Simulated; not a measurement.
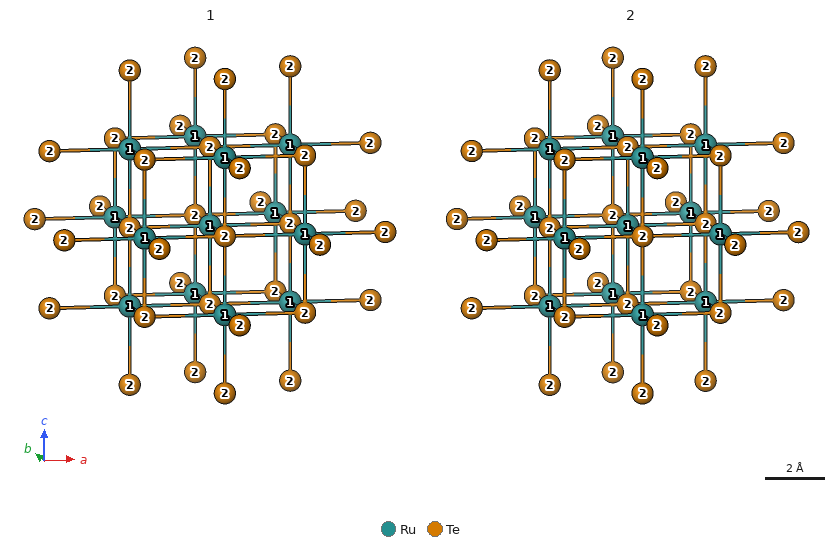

Two geometries of a crystal of TeRu (built on the rocksalt type): one is the relaxed structure, the other was perturbed away from it. A ball-and-stick model of the conventional cell (4 times the calculation's cell), seen slightly off an axis. Lengths and directions refer to the drawn axes.

Theory: DFT r2SCAN, scalar-relativistic, plane waves, PAW. Settings: plane-wave cutoff 500 eV; k-point mesh 12 × 12 × 12; occupations gaussian; smearing width 0.05 eV; no spin polarisation.

Which is the distorted one, and what does the distortion cost?

Answer. Structure 1 is the perturbed one. The cell is strained by +2.9 % along a and none across it (volume +2.8 %), the atoms keeping their fractional coordinates. No relaxation follows. Energy change: +12.4 meV per atom. Pressure: −0.2 GPa before, −3.3 GPa after. The principal stresses (compression positive) are −6.3 GPa along a and −1.8 GPa across it. All forces vanish by symmetry. Near-neighbour distances before and after: Ru–Te 2.712 → 2.711 to 2.792 Å. The space group (tolerance 0.01 Å) goes from Fm-3m (No. 225) to I4/mmm (No. 139).

Timing: of two timed runs behind this (r2SCAN single point; inputs of 2 atoms), the shorter took 3.3 s of wall time and the longer 7.2 s, on 2 threads of Arm Neoverse V2. The hosts were shared, so the times are rough. The program was a development build.
